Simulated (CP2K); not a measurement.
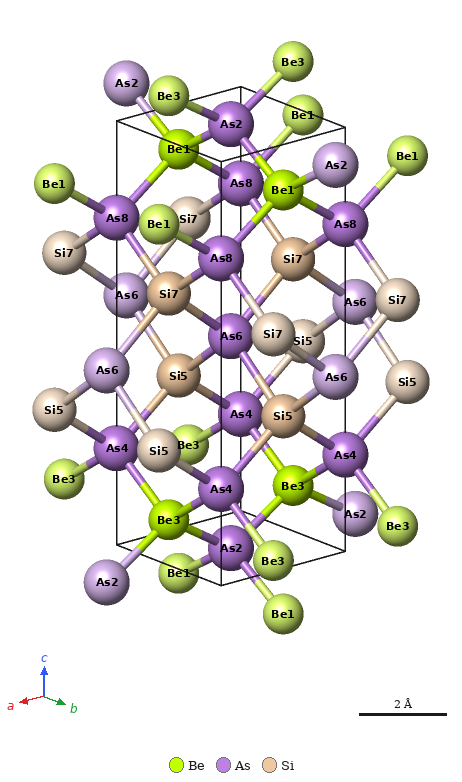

Fig. 1: The input geometry (ball-and-stick view of the cell of the calculation, seen at an oblique angle; neighbours outside the cell are drawn fainter; atoms are numbered from 1 in the order of the input). An atom can appear more than once, as a periodic image. Near neighbours in the periodic cell (some may lie outside the picture): Be has 4 As at 2.17 to 2.25 Å; As has 4 Be at 2.17 Å; As has 2 Be at 2.25 Å and 2 Si at 2.31 Å; Si has 4 As at 2.31 to 2.37 Å; As has 4 Si at 2.37 Å.

## Single-point calculation, with input and output: BeSiAs2

System: BeSiAs2 (P-4m2, 8 atoms in the cell).
Method: DFT, PBE, Gaussian and plane waves, basis SZV-MOLOPT-SR-GTH, GTH potentials (CP2K 2026.2).

The structure was built on a prototype by a generator; it need not be a known phase. The geometry comes from this level: r2SCAN (a point of a series of volumes). It belongs to a series of runs on one base structure; here: volume -6%.

**What the program printed**
```
r2lq2f

 CP2K| version string:                                       CP2K version 2026.2
 CP2K|            -lib tblite libvori libbqb
 CP2K| Input file name                                                   run.inp

 GLOBAL| Force Environment number                                              1
 GLOBAL| Cholesky decomposition library                                ScaLAPACK
 GLOBAL| Direct generalized diagonalization requested                          F
 GLOBAL| Matrix multiplication library                                 ScaLAPACK

 GENERATE|  Preliminary Number of Bonds generated:                             0
 GENERATE|  Achieved consistency in connectivity generation.

 *******************************************************************************
 *******************************************************************************
 **                                                                           **
 **     #####                         ##              ##                      **
 **    ##   ##            ##          ##              ##                      **
 **   ##     ##                       ##            ######                    **
 **   ##     ##  ##   ##  ##   #####  ##  ##   ####   ##    #####    #####    **
 **   ##     ##  ##   ##  ##  ##      ## ##   ##      ##   ##   ##  ##   ##   **
 **   ##  ## ##  ##   ##  ##  ##      ####     ###    ##   ######   ######    **
 **    ##  ###   ##   ##  ##  ##      ## ##      ##   ##   ##       ##        **
 **     #######   #####   ##   #####  ##  ##  ####    ##    #####   ##        **
 **           ##                                                    ##        **
 **                                                                           **
 **                                                ... make the atoms dance   **
 **                                                                           **
 **                      J. Chem. Phys. 152, 194103 (2020)                    **
 **                                                                           **
 *******************************************************************************

 *** available. The full set of unoccupied MOs will be used. Use           ***
 *** 'ADDED_MOS -1' to always use all available MOs and to get rid of this ***
 *** warning.                                                              ***

 TOTAL NUMBERS AND MAXIMUM NUMBERS

  Total number of            - Atomic kinds:                                   3
                             - Atoms:                                          8
                             - Shell sets:                                     8
                             - Shells:                                        16
                             - Primitive Cartesian functions:                 36
                             - Cartesian basis functions:                     28
                             - Spherical basis functions:                     28

  Maximum angular momentum of- Orbital basis functions:                        1
                             - Local part of the GTH pseudopotential:          6
                             - Non-local part of the GTH pseudopotential:      4

 SCF PARAMETERS         Density guess:                                    ATOMIC
                        --------------------------------------------------------
                        max_scf:                                              80
                        max_scf_history:                                       0
                        max_diis:                                              4
                        --------------------------------------------------------
                        eps_scf:                                        1.00E-06
                        eps_scf_history:                                0.00E+00
                        eps_diis:                                       1.00E-01
                        eps_eigval:                                     1.00E-05
                        --------------------------------------------------------
                        level_shift [a.u.]:                             0.000000
                        added MOs                                        10    0
                        --------------------------------------------------------
                        Mixing method:                            BROYDEN_MIXING
                                                charge density mixing in g-space
                        --------------------------------------------------------
                        Smear method:                                FERMI_DIRAC
                        Electronic temperature [K]:                        232.0
                        Electronic temperature [a.u.]:                  7.35E-04
                        Accuracy threshold:                             1.00E-10
                        --------------------------------------------------------
                        No outer SCF

 Extrapolation method: initial_guess

 Number of electrons:                                                         36
 Number of occupied orbitals:                                                 18
 Number of molecular orbitals:                                                28

 Number of orbital functions:                                                 28
 Number of independent orbital functions:                                     28

 SCF WAVEFUNCTION OPTIMIZATION

  ------------------------------------------------------------------------------
     1 NoMix/Diag. 0.30E+00    0.2     1.31380725       -62.8109785610 -6.28E+01
     2 Broy./Diag. 0.30E+00    0.3     0.13345270       -61.9313032012  8.80E-01
     3 Broy./Diag. 0.30E+00    0.3     0.41457897       -61.9211061035  1.02E-02
     4 Broy./Diag. 0.30E+00    0.3     0.26738217       -61.8392714874  8.18E-02
     5 Broy./Diag. 0.30E+00    0.3     0.03194511       -61.9062315236 -6.70E-02
     6 Broy./Diag. 0.30E+00    0.3     0.01011022       -61.9014867080  4.74E-03
     7 Broy./Diag. 0.30E+00    0.3     0.00553630       -61.9006229410  8.64E-04
     8 Broy./Diag. 0.30E+00    0.3     0.00062227       -61.9016434465 -1.02E-03
     9 Broy./Diag. 0.30E+00    0.3     0.00229226       -61.9018049559 -1.62E-04
    10 Broy./Diag. 0.30E+00    0.3     0.00024384       -61.9010258593  7.79E-04
    11 Broy./Diag. 0.30E+00    0.3     0.00011559       -61.9009689884  5.69E-05
    12 Broy./Diag. 0.30E+00    0.3     0.00002928       -61.9009437810  2.52E-05
    13 Broy./Diag. 0.30E+00    0.3     0.00000978       -61.9009517014 -7.92E-06
    14 Broy./Diag. 0.30E+00    0.3     0.00000487       -61.9009512072  4.94E-07
    15 Broy./Diag. 0.30E+00    0.3     0.00000036       -61.9009529972 -1.79E-06

  *** SCF run converged in    15 steps ***

  Electronic density on regular grids:        -36.0000005647       -0.0000005647
  Core density on regular grids:               35.9999999933       -0.0000000067
  Total charge density on r-space grids:       -0.0000005714
  Total charge density g-space grids:          -0.0000005714

  Overlap energy of the core charge distribution:               0.00000000424658
  Self energy of the core charge distribution:               -102.54047046437893
  Core Hamiltonian energy:                                     19.08872744942366
  Hartree energy:                                              36.27209571075610
  Exchange-correlation energy:                                -14.72128959976669
  Electronic entropic energy:                                  -0.00001609752107
  Fermi energy:                                                 0.28908373344695

  Total energy:                                               -61.90095299718370
  Total energy (extrapolated to T->0):                        -61.90094494842317

 ENERGY| Total FORCE_EVAL ( QS ) energy [hartree]            -61.900955262095437

 FORCES| Atomic forces [hartree/bohr]
 FORCES|   Atom     x               y               z               |f|
 FORCES|      1  4.67037473E-12  5.76550215E-11  9.73780573E-03   9.73780573E-03
 FORCES|      2 -9.33540974E-12 -1.38245803E-11 -2.69292233E-11   3.16773099E-11
 FORCES|      3  5.94932334E-11  4.62033591E-12 -9.73780570E-03   9.73780570E-03
 FORCES|      4  6.04147121E-11  9.32600511E-11  2.67683219E-03   2.67683219E-03
 FORCES|      5  4.54996215E-12  5.74942922E-11 -1.43722428E-03   1.43722428E-03
 FORCES|      6 -7.68229677E-12 -5.82851185E-12 -5.63967014E-11   5.72151830E-11
 FORCES|      7  5.72480050E-11  4.36196483E-12  1.43722426E-03   1.43722426E-03
 FORCES|      8  9.30697142E-11  6.07285454E-11 -2.67683220E-03   2.67683220E-03
 FORCES| Sum     2.62428295E-10  2.58467119E-10 -8.02072072E-11
 FORCES| Total atomic force                                       3.76970898E-10

 STRESS| Analytical stress tensor [bar]
 STRESS|                        x                   y                   z
 STRESS|      x        2.07697136086E+05   1.94428499496E-05  -9.91568173693E-05
 STRESS|      y        1.94428499496E-05   2.07697135937E+05   9.78671777919E-05
 STRESS|      z       -9.91568173693E-05   9.78671777919E-05   2.30782266322E+05
 STRESS| 1/3 Trace                                             2.15392179448E+05
 STRESS| Determinant                                           9.95550855375E+15

 STRESS| Eigenvectors and eigenvalues of the analytical stress tensor [bar]
 STRESS|                        1                   2                   3
 STRESS| Eigenvalues   2.07697135934E+05   2.07697136089E+05   2.30782266322E+05
 STRESS|      x          -0.126833353909      0.991924039600     -0.000000004295
 STRESS|      y           0.991924039600      0.126833353909      0.000000004239
 STRESS|      z          -0.000000004750      0.000000003723      1.000000000000
```

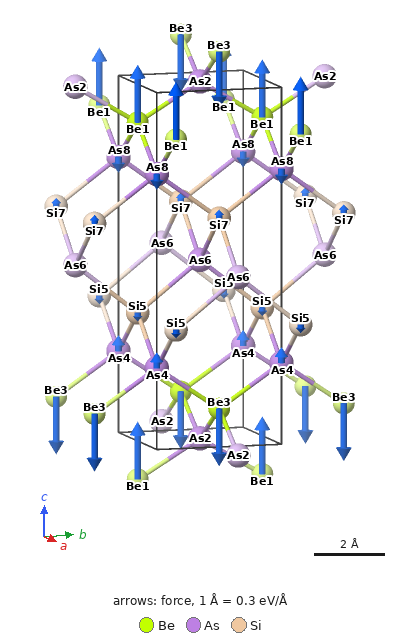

Fig. 2: Forces on the atoms as blue arrows (ball-and-stick view of the cell of the calculation, seen slightly off an axis; neighbours outside the cell are drawn fainter; atoms are numbered from 1 in the order of the input). The largest act on Be1, Be3 (0.50 eV/Å). The geometry is not a stationary point of this energy.

This output came from the following input.

**Input file**
```
&GLOBAL
 PROJECT run
 RUN_TYPE ENERGY_FORCE
 PRINT_LEVEL LOW
&END GLOBAL
&FORCE_EVAL
 METHOD QS
 STRESS_TENSOR ANALYTICAL
 &DFT
  BASIS_SET_FILE_NAME BASIS_MOLOPT
  POTENTIAL_FILE_NAME GTH_POTENTIALS
  &QS
   EXTRAPOLATION USE_GUESS
  &END QS
  &MGRID
   CUTOFF 350
   REL_CUTOFF 50
  &END MGRID
  &XC
   &XC_FUNCTIONAL PBE
   &END XC_FUNCTIONAL
  &END XC
  &KPOINTS
   SCHEME MONKHORST-PACK 5 5 3
   SYMMETRY F
   FULL_GRID F
  &END KPOINTS
  &SCF
   ADDED_MOS 14
   EPS_SCF 1e-6
   MAX_SCF 80
   &DIAGONALIZATION
   &END DIAGONALIZATION
   &MIXING
    METHOD BROYDEN_MIXING
    ALPHA 0.3
   &END MIXING
   &SMEAR
    METHOD FERMI_DIRAC
    ELECTRONIC_TEMPERATURE [K] 232
   &END SMEAR
   &PRINT
    &ITERATION_INFO
    &END ITERATION_INFO
   &END PRINT
  &END SCF
 &END DFT
 &SUBSYS
  &CELL
   A 3.73769800 0.00000000 0.00000000
   B 0.00000000 3.73769800 0.00000000
   C 0.00000000 -0.00000000 10.32804306
  &END CELL
  &COORD
   SCALED
   Be 0.50000000 -0.00000000 0.89272508
   As 0.50000000 0.50000000 -0.00000000
   Be 0.00000000 0.50000000 0.10727492
   As 0.00000000 -0.00000000 0.22812489
   Si 0.50000000 -0.00000000 0.35907635
   As 0.50000000 0.50000000 0.50000000
   Si 0.00000000 0.50000000 0.64092365
   As -0.00000000 -0.00000000 0.77187511
  &END COORD
  &KIND Be
   BASIS_SET SZV-MOLOPT-SR-GTH
   POTENTIAL GTH-PBE
  &END KIND
  &KIND As
   BASIS_SET SZV-MOLOPT-SR-GTH
   POTENTIAL GTH-PBE
  &END KIND
  &KIND Si
   BASIS_SET SZV-MOLOPT-SR-GTH
   POTENTIAL GTH-PBE
  &END KIND
 &END SUBSYS
 &PRINT
  &STRESS_TENSOR
  &END STRESS_TENSOR
  &FORCES
  &END FORCES
 &END PRINT
&END FORCE_EVAL
```

Launched with:
```bash
cp2k.psmp -i run.inp
```

**Key numbers**

| quantity | value |
| --- | --- |
| outcome | converged |
| space group (tolerance 0.01 Å) | P-4m2 (115) |
| free energy | −1684.4108 eV |
| pressure | 21.54 GPa |
| largest force (length of the vector) | 0.501 eV/Å |
| hardware | 2 threads of Arm Neoverse V2, 24 GiB of memory available, shared host |
| wall time | 4.7 s (CPU time 8.2 s) |
| peak memory | 0.28 GiB |

**Remarks**

The cell is under a pressure of 22 GPa at this level, so it is not at its equilibrium volume.
